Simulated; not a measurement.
System: C2H6ClOY (SMILES C[O][Y]([CH3])[Cl]).

The calculation's input:

```
crystal:
  periodic: [false, false, false]
  atoms:
    - {symbol: C, position_ang: [-1.826825, 1.645929, 0.335947]}
    - {symbol: O, position_ang: [-0.752275, 0.921267, -0.165646]}
    - {symbol: Y, position_ang: [0.894792, 0.038361, -0.851985]}
    - {symbol: C, position_ang: [1.254388, -2.069591, 0.114739]}
    - {symbol: Cl, position_ang: [2.863134, 1.243604, -1.777101]}
    - {symbol: H, position_ang: [-1.806297, 2.684074, -0.016945]}
    - {symbol: H, position_ang: [-1.811361, 1.660737, 1.431976]}
    - {symbol: H, position_ang: [-2.778232, 1.200296, 0.022083]}
    - {symbol: H, position_ang: [1.426147, -1.985719, 1.197242]}
    - {symbol: H, position_ang: [2.133581, -2.584148, -0.294941]}
    - {symbol: H, position_ang: [0.402948, -2.754821, 0.004630]}
basis:
  gaussian: {orbitals: def2-TZVPP}
hamiltonian: {xc: pbe0, dispersion: d4}
output: {orbitals: {seedname: orbitals}}
```

Launched as:

```sh
dft run in.yaml --threads 4 --pin off --events-out ev --progress --plain --max-ram 10444MiB
```

Geometry: PBE0-D4/def2-TZVP; core potentials replace the inner electrons of Y.

Theory: RKS PBE0-D4/def2-TZVPP.

**What will maps of the electron density and electron localisation function show?**

C–O (1.39 Å): the density is about 2.1 e/Å³ at the midpoint, with its minimum of 1.8 e/Å³ about 0.5 Å from C; the ELF peaks at about 0.85 between the atoms: a shared but strongly polarised pair.
Y–O (1.99 Å): ρ is about 0.75 e/Å³ halfway; the ELF peaks at about 0.80 in the valence shell of O, 0.5 Å from its nucleus, and drops to about 0.20 between the two atoms (an ionic contact with no shared pair).
C–Y (2.35 Å): the density is about 0.53 e/Å³ at the midpoint; the ELF peaks at about 0.95 in the valence shell of C, 0.7 Å from its nucleus, and is about 0.40 at the midpoint.
C–H (1.10 Å): ρ is about 1.9 e/Å³ halfway; the ELF climbs to about 1 towards the hydrogen, as it does in any bond to H (an ordinary covalent bond to hydrogen).

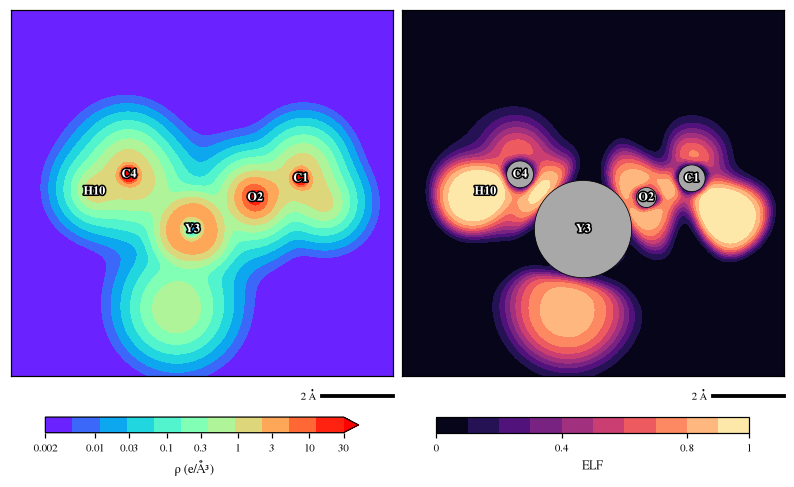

Computed electron density and electron localisation function on the plane of atoms O2, Y3 and C4, in this order. Grey discs cover the atomic cores in the ELF map. 

Cost: the PBE0-D4/def2-TZVPP single point behind this (11 atoms in its input) took 1.4 s of wall time on 4 threads of AMD EPYC 9R45. The host was shared with other jobs. The program was a development build.
